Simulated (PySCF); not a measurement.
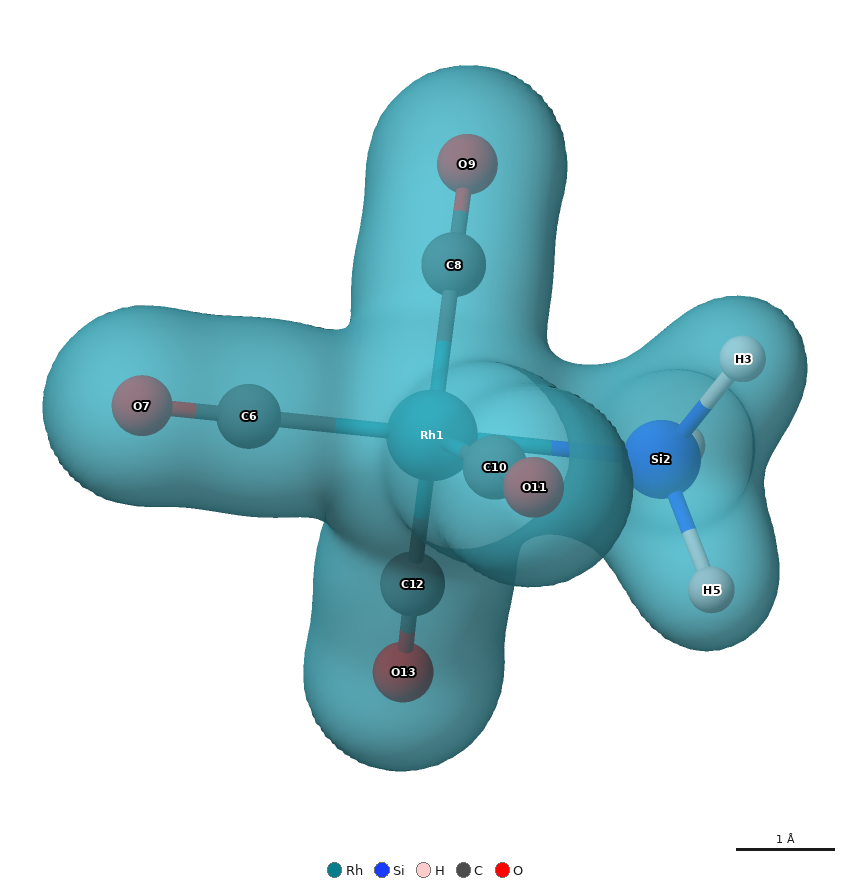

Figure 1: C4H3O4RhSi. Isosurface of the electron density at 0.2 e/Å³ (cyan), seen at a tilt.

Geometry: PBE0-D3(BJ)/def2-SVP; core potentials replace the inner electrons of Rh.

These are results of B3LYP/def2-SVPD, SCF density, gas phase, scalar-relativistic core potentials on the heavy atoms in PySCF 2.14.0, not measurements.

Input

```
{"job": {"kind": "uv", "xc": "B3LYP", "basis": "def2-SVPD", "ip": true, "nstates": 10}, "charge": 0, "multiplicity": 1}
Rh     0.011003    -0.000967    -0.629002
Si     0.010183    -0.011437     1.816075
H      0.720592     1.185860     2.361660
H      0.691334    -1.230959     2.349477
H     -1.386444     0.003035     2.350655
C      0.009304     0.008363    -2.583141
O      0.005074     0.013659    -3.719209
C      1.934903    -0.014739    -0.405136
O      3.066053    -0.022227    -0.264378
C     -0.956962     1.656557    -0.385728
O     -1.536678     2.624955    -0.226247
C     -0.974597    -1.650149    -0.398419
O     -1.563135    -2.614060    -0.244387
```

Launched as:

```sh
OMP_NUM_THREADS=1 python probes_run.py task.json out
```

Question: How is the density connected at this value?

Answer: At this value the surface is in one piece. It bridges the sampled C–O (1.14 Å), C–Rh (1.93 Å), Si–Rh (2.45 Å) and Si–H (1.50 Å) contacts, where the density stays above the isovalue. On the grid the lowest density along these lines, outside the cores, is 3.4 e/Å³ (C–O, 1.14 Å), 0.96 e/Å³ (C–Rh, 1.93 Å), 0.53 e/Å³ (Si–Rh, 2.45 Å) and 0.76 e/Å³ (Si–H, 1.50 Å).

Run time: the TDDFT B3LYP/def2-SVPD run behind this (13 atoms in its input) needed 6.3 min (wall time) on one thread of Arm Neoverse V1, with a peak memory of 1.4 GiB. The host was shared with other jobs, which can slow a run.
